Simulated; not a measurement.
## Electronic structure of C4H8Au (charge +1) in real space

```yaml
atoms:
  - { symbol: C, position_ang: [0.1392, 0.8510, 1.9252] }
  - { symbol: C, position_ang: [-0.4034, 0.4839, 0.5741] }
  - { symbol: C, position_ang: [-0.3171, 1.3285, -0.5886] }
  - { symbol: C, position_ang: [-1.3256, 1.3375, -1.7012] }
  - { symbol: Au, position_ang: [1.1642, -0.3246, -0.7881] }
  - { symbol: H, position_ang: [0.4497, -0.0393, 2.5046] }
  - { symbol: H, position_ang: [-0.7036, 1.3094, 2.4935] }
  - { symbol: H, position_ang: [0.9654, 1.5844, 1.8810] }
  - { symbol: H, position_ang: [-1.1914, -0.2924, 0.5582] }
  - { symbol: H, position_ang: [0.3110, 2.2339, -0.4910] }
  - { symbol: H, position_ang: [-2.0539, 2.1481, -1.4648] }
  - { symbol: H, position_ang: [-1.8840, 0.3876, -1.7939] }
  - { symbol: H, position_ang: [-0.8707, 1.6092, -2.6727] }
```

Geometry: BLYP-D3(BJ)/def2-SVP; core potentials replace the inner electrons of Au.

Computed with isolated molecule in a Gaussian basis; Kohn-Sham density functional theory, functional PBE0.

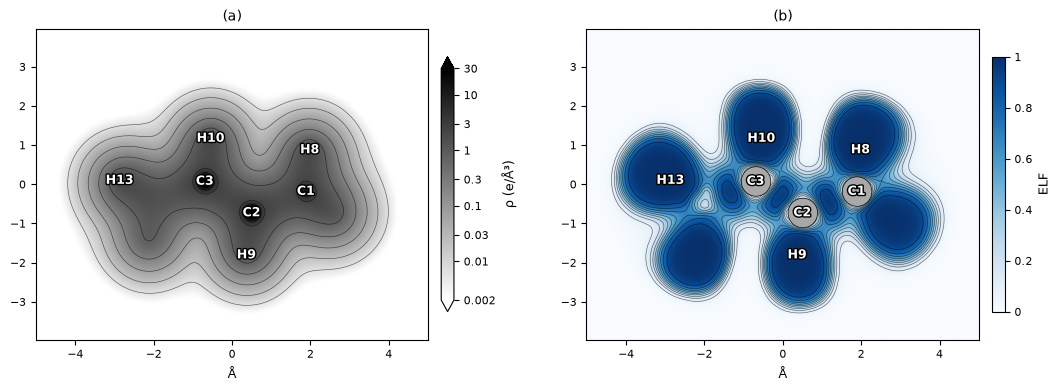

Figure 1. (a) electron density; (b) ELF on the plane of atoms C2, C3 and H10. Grey discs cover the atomic cores in the ELF map.

Question: Describe what can be read from this map.

Answer: The section cuts through C and H sites.
C–C (1.44 Å): the density is about 1.9 e/Å³ at the midpoint; the ELF peaks at about 0.95 between the atoms; a covalent bond.
C–H (1.11 Å): the density is about 1.9 e/Å³ at the midpoint; the ELF climbs to about 1 towards the hydrogen, as it does in any bond to H (a covalent bond by its length).
C–C (1.50 Å): ρ is about 1.7 e/Å³ halfway; the ELF peaks at about 0.95 between the atoms, as expected for a covalent bond.

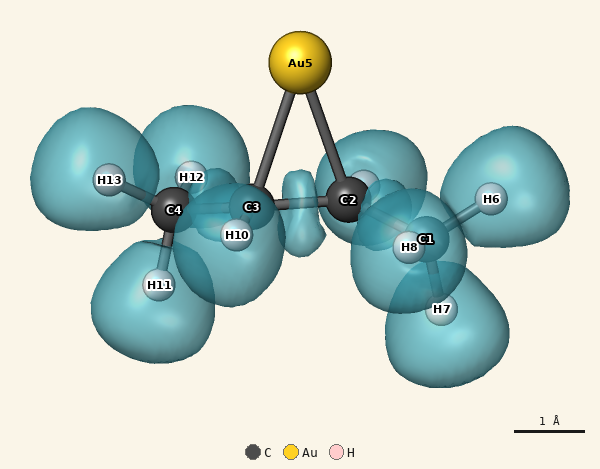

Figure 2. Isosurface of the electron localisation function at 0.8 (cyan), seen at a tilt. Core shells and regions of very low density are left out.

Question: Identify the bonds, lone pairs and shells in this picture.

Answer: At this value the surface marks out three regions between bonded C–C atoms (shared pairs) and eight regions around hydrogen nuclei. Along the contacts the grid gives the following. C–Au (2.23 Å): the ELF peaks at about 0.65 in the valence shell of C, 0.7 Å from its nucleus, and is about 0.30 at the midpoint.

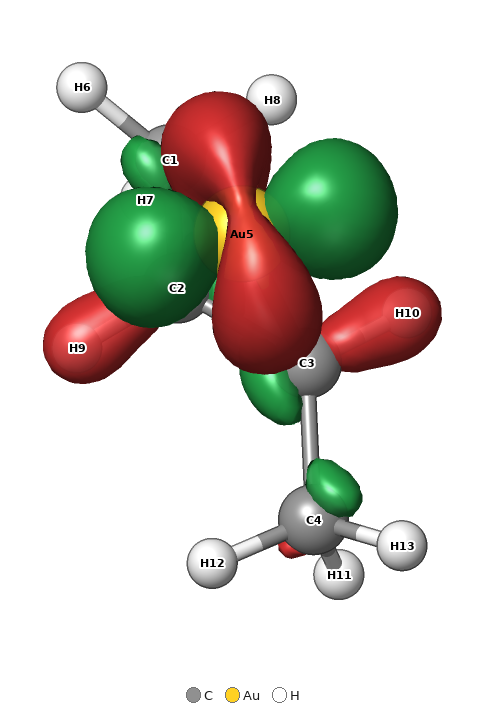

Figure 3. The HOMO−1 at ±0.15 Å⁻³ᐟ² (green and red are the two phases), seen at an oblique angle.

Question: What is the character of this orbital?

Answer: Its weight (Hirshfeld) is mainly on Au5 (about 80 %). Its energy is −14.36 eV.

The run behind this (13 atoms in its input) needed 12 s (wall time) on 2 threads of Intel Xeon at 2.5 GHz (Skylake/Cascade Lake). The command was `dft run input.yaml --threads 2 --pin off --max-ram 4350MiB --events-out events.jsonl --progress --plain --runs-dir runs`. The host was shared, so the time is rough. The program was a development build.
